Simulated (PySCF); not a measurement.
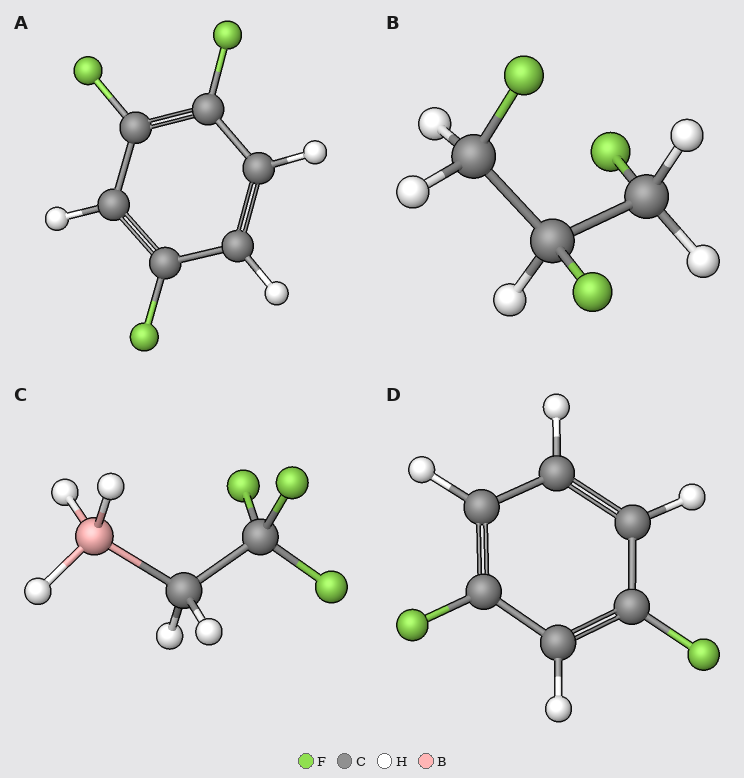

Figure drawn from computed geometries.

```xyz
11
charge 0, multiplicity 1
F     0.3270    1.7326   -0.8469
C    -0.4971    0.6478   -0.9874
C    -0.5188   -0.1732    0.2751
F    -1.1243    0.5314    1.2892
C     0.8652   -0.5581    0.7605
F     1.4659   -1.3486   -0.1835
H    -0.1311    0.0205   -1.8171
H    -1.5168    0.9994   -1.2163
H    -1.1086   -1.0875    0.0785
H     0.7853   -1.1091    1.7111
H     1.4650    0.3527    0.9154
```

Question: Which panel shows the molecule in this file?

Answer: B. The file holds C3H5F3, `FCC(F)CF`.

Run times: 4 timed runs behind this (inputs of 11 to 12 atoms) took 23 to 57 s of wall time each, on one thread (processor not recorded).
